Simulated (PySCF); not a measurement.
Trans-NiH2(CO)2 (C$_{2}$H$_{2}$NiO$_{2}$).

Computed with PySCF, TPSSh/def2-SVPD, geometry: GFN2-xTB. This is a single-reference result, which may miss multireference character in this system. No frequency check shows the geometry to be a minimum. GFN2-xTB bond lengths at metals and heavier atoms can be off by up to 0.1 Å and shapes distorted, which carries into these values.

Geometry (Å), atoms numbered from 1:

```
Ni1     -0.0001   -0.0018    0.0000
H2      -0.0001    1.4753    0.0000
C3       1.7003    0.0002    0.0000
O4       2.8313    0.0030    0.0000
H5      -0.0001   -1.4754    0.0000
C6      -1.7001    0.0002    0.0000
O7      -2.8312    0.0030    0.0000
```

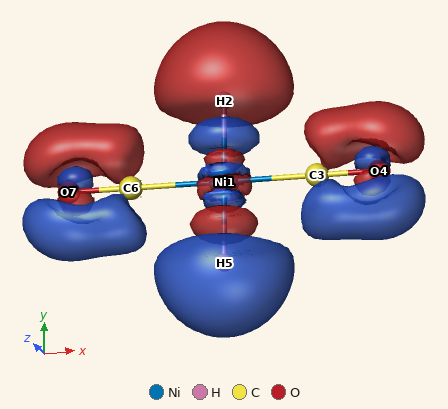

Change of the electron density in a uniform field of 0.41 V/Å, surfaces at ±0.002 e/Å³ (red: gain, blue: loss).

The field was applied in both directions; the picture shows the one opposite to the script's first.

**Along which Cartesian direction does the field point?**

Along −y: electrons gather on the +y side, against the field.

**How large is the response?**

The induced dipole is 1.06 D (along the field); α along this axis, from the fields in both directions, is 52 bohr³ (7.7 Å³).

Cost of the run: 82 s on 1 thread of Arm Neoverse V2 (shared host), peak memory 0.7 GiB.
